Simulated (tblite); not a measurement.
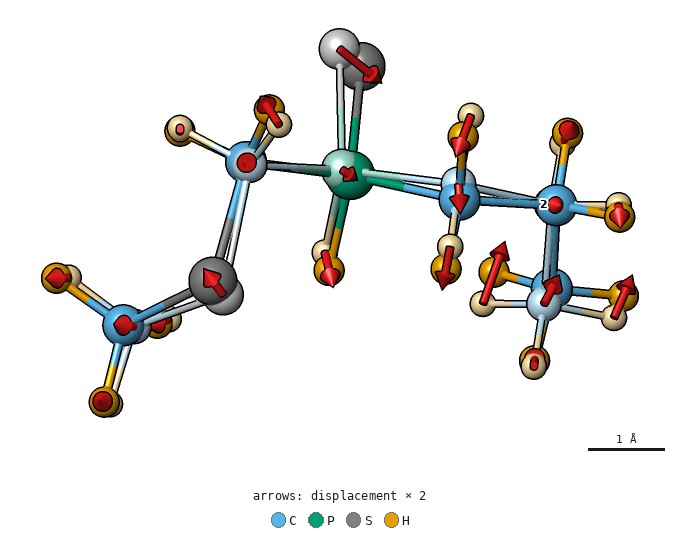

This is a relaxation of C5H13PS2. The starting structure is drawn faded, the final one solid; red arrows show the displacements, magnified 2 times. The two geometries are superimposed by the best rigid fit.

A ball-and-stick model, seen from a free direction.

Computed with GFN2-xTB geometry optimisation, gas phase (tblite 0.8.0). 

Question: What happened in the run?

Answer: The largest move after the best rigid fit is that of an H atom, 0.49 Å. Largest moves by element: H 0.49 Å, S 0.43 Å, C 0.28 Å, P 0.15 Å. Among the contacts that change: C–P 1.812 → 1.846 Å, P–S 1.951 → 1.929 Å, C–C 1.544 → 1.524 Å, C–P 1.823 → 1.837 Å. Among the angles between lasting bonds that change: C–P–H 110.5° → 100.4°, C–P–H 111.2° → 102.7°, S–P–H 108.1° → 116.5°. Over 104 geometry steps the energy falls by 23.4 kJ/mol.

Run time: the GFN2-xTB geometry optimisation behind this (21 atoms in its input) took 1 s on one thread of Intel Xeon Platinum 8488C, with a peak memory of 0.18 GiB. The host was shared with other jobs, which can slow a run.
